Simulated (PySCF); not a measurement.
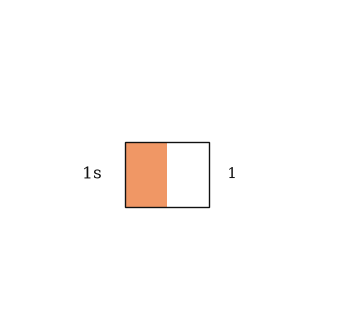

The outer shells of the nominal configuration: a box for each of the 2l + 1 orbitals, shaded by the share of the shell that is filled, with the electron count at the right.

# Atomic calculation for Np⁹²⁺

- system: Np⁹²⁺, configuration 1s1, multiplicity 2.
- method: unrestricted HF, even-tempered 16s7p4d3f3g, spin-free X2C-1e, Gaussian nucleus (PySCF)

## Key numbers

- outcome: converged
- total energy: −4978.7976 hartree
- ⟨S²⟩: 0.750
- static polarisability: 3.33×10⁻⁸ bohr³
- C₆ of the like pair: 3.56×10⁻¹² hartree bohr⁶
- SCF iterations: 1
- hardware: 1 CPU thread, shared host
- CPU time: 2.2 s (integrals apart)

## Notes

Radii and densities are those of the two-component orbitals, without the picture-change correction, so the innermost s shells come out slightly too small (about 1 % for 1s near Z = 40, more for heavier atoms).

## The input
```python
from pyscf import gto, scf, dft, mp, cc
mol = gto.M(atom="Np 0 0 0", charge=92, spin=1, symmetry="D2h",
            basis=gto.etbs([(0, 16, 340, 2.2), (1, 7, 520, 2.4), (2, 4, 1500, 2.4), (3, 3, 2300, 2.4), (4, 3, 3500, 2.4)]),
            nucmod="G")
mf = scf.UHF(mol).sfx2c1e()
mf.irrep_nelec = {'Ag': (1, 0)}
mf.kernel()
```

The script is an equivalent of what the driver set up; the driver started from orbitals of its own, so the log can be shorter than this script's would be, and it computed the properties (radii, ⟨L²⟩, response) afterwards. It held the occupations shell by shell, which the script's counts by irreducible representation don't always enforce.

## Log (extracts)
```
damping factor = 0
level_shift factor = 0
DIIS = <class 'pyscf.scf.diis.CDIIS'>
diis_start_cycle = 1
diis_space = 10
diis_damp = 0
SCF conv_tol = 1e-09
SCF conv_tol_grad = None
number electrons alpha = 1  beta = 0
cycle= 1 E= -4978.79755205827  delta_E= -9.09e-12  |g|= 1.3e-10  |ddm|= 1.73e-12
converged SCF energy = -4978.79755205827  <S^2> = 0.75  2S+1 = 2
```

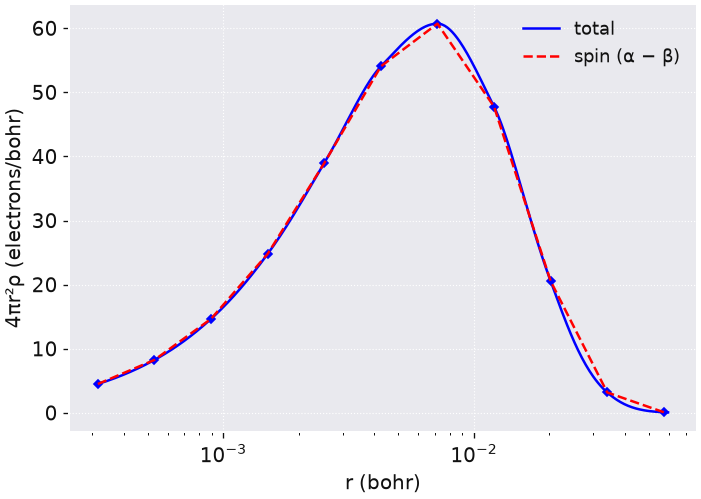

Spherically averaged radial density 4πr²ρ of the mean field and its spin part; markers are the stored points, which are sparse, and the line is a monotone interpolation between them. The largest stored value is 60.7 electrons/bohr at r = 0.0072 bohr. Root-mean-square radii of the shells: 1s 0.0148 bohr.
